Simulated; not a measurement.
# CsPbBr₃: a phonon dispersion with imaginary modes

CsPbBr₃ (space group Pm3̄m, No. 221), with a = 5.769 Å. The phonons were computed with LDA by density-functional perturbation theory on 2 × 2 × 2 wavevectors, at the computed lattice constants.

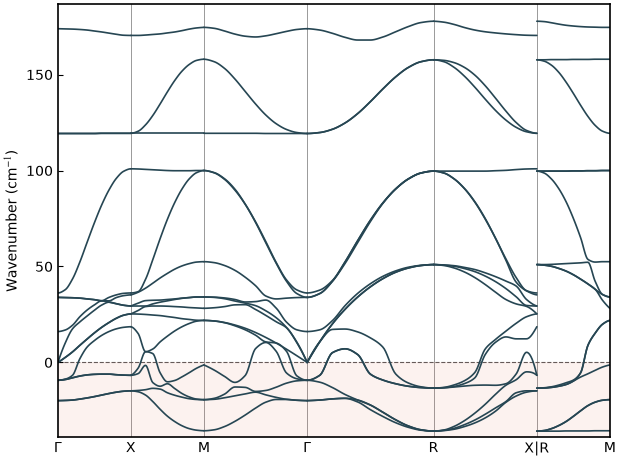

What lies below zero in the plot are imaginary frequencies. Six branches dip below zero; the softest mode has 35.8i cm⁻¹, at M and R. A static lattice of this kind isn't a minimum of the energy with LDA: displacing the atoms along the softest mode lowers it. In it Br has 100 % of the kinetic energy. Interpolated over the whole Brillouin zone, roughly 27 % of the modes are imaginary.

Run time: 6.2 min on 4 threads of Intel Xeon Platinum 8488C (Sapphire Rapids), shared host (DFPT phonons, LDA, CsPbBr3, 5 atoms, k-mesh 10×10×10, cutoff 420 eV, q-mesh 2×2×2).
